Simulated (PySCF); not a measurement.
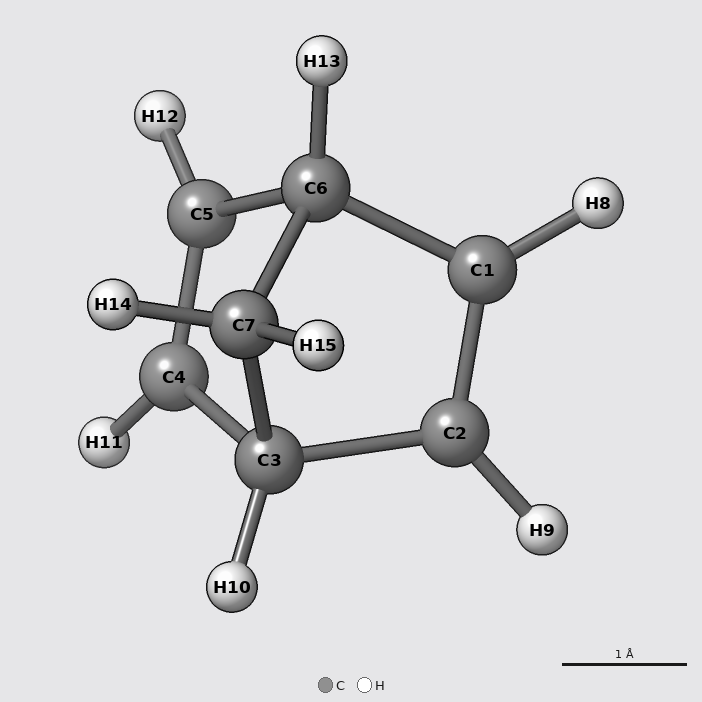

Atoms carry their numbers in the input. The geometry was computed by an optimisation with PBE0-D3(BJ)/def2-SVP. No frequency run is at hand to confirm it as a minimum.

> How are the neighbours of atom 1 arranged?

C1 has 3 neighbours (C2 at 1.34, C6 at 1.53, H8 at 1.09 Å); the arrangement is trigonal planar.

> Describe the coordination of atom 3.

C3 has 4 neighbours (C2 at 1.53, C4 at 1.53, C7 at 1.55, H10 at 1.10 Å); the arrangement is tetrahedral.

> What is the dihedral angle C1–C2–C3–C7?

36° in size, that is gauche.

Timing: the PBE0-D3(BJ)/def2-SVP geometry optimisation behind this (15 atoms in its input) needed 29 s (wall time) on one thread (processor not recorded).
